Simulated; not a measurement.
```yaml
crystal:
  periodic: [false, false, false]
  atoms:
    - {symbol: Si, position_ang: [0.397010, 1.485798, 0.320175]}
    - {symbol: O, position_ang: [-0.519516, 0.129270, 0.179536]}
    - {symbol: Si, position_ang: [-0.667374, -1.439090, 0.553163]}
    - {symbol: Cl, position_ang: [0.147713, -1.805469, 2.401792]}
    - {symbol: H, position_ang: [0.926446, 1.879426, -1.010410]}
    - {symbol: H, position_ang: [1.525718, 1.239655, 1.250547]}
    - {symbol: H, position_ang: [-0.475448, 2.558883, 0.852000]}
    - {symbol: H, position_ang: [-2.101611, -1.783896, 0.612378]}
    - {symbol: H, position_ang: [0.068840, -2.272259, -0.421697]}
basis:
  gaussian: {orbitals: def2-TZVPP}
hamiltonian: {xc: r2scan, dispersion: d4}
```

Geometry: moved along internal coordinates away from the minimum.

What structure does this define?

It has 9 atoms: 1 chlorine, 5 hydrogen, 1 oxygen and 2 silicon (ClH₅OSi₂). As SMILES it reads `[SiH3]O[SiH2]Cl`. It has no ring. Among its groups: Si–H bond, Si–O bond. Coordination: 2 Si tetrahedral; 1 O bent.

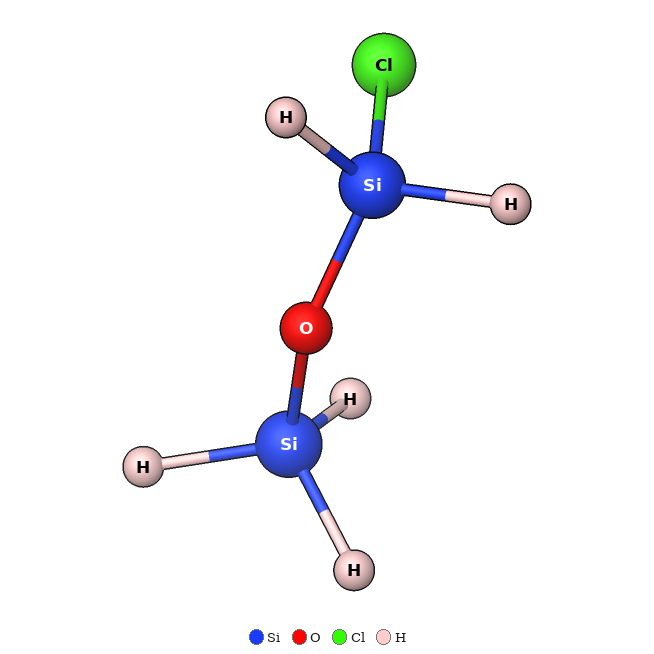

Simulated data, not a measurement (program: the program).

Run time: the run behind this (9 atoms in its input) needed 2.1 s of wall time on 4 threads (processor not recorded). The program was a development build.
